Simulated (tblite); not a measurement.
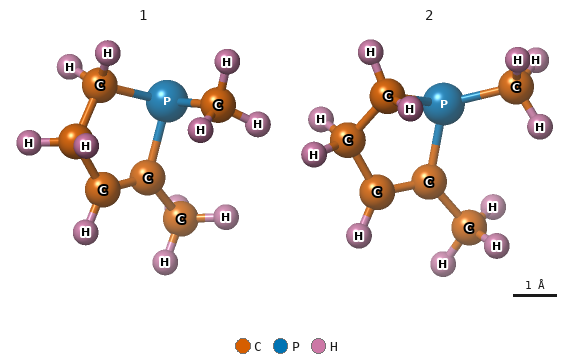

Two geometries of C$_{6}$H$_{11}$P, drawn at one scale. One is the start of a relaxation, the other its converged end. The picture is a ball-and-stick view, seen at a tilt.

Method: GFN2-xTB geometry optimisation, gas phase (tblite). 

Which one is relaxed?

Answer. Structure 1 is the relaxed one. The largest moves after the best rigid fit, 1.84 Å, are those of H atoms. Largest moves by element: H 1.84 Å, C 0.78 Å, P 0.36 Å. Among the contacts that change: C–H 1.145 → 1.095 Å, C–C 1.483 → 1.534 Å, C–C 1.465 → 1.496 Å, C–P 1.832 → 1.861 Å. Among the angles between lasting bonds that change: C–P–C 113.8° → 97.0°, C–P–C 113.4° → 99.2°, C–C–P 96.0° → 108.8°. Groups turn about C–C by about 65°, C–P by about 65°, C–P by about 55°. Over 140 geometry steps the energy falls by 22.1 kcal/mol.
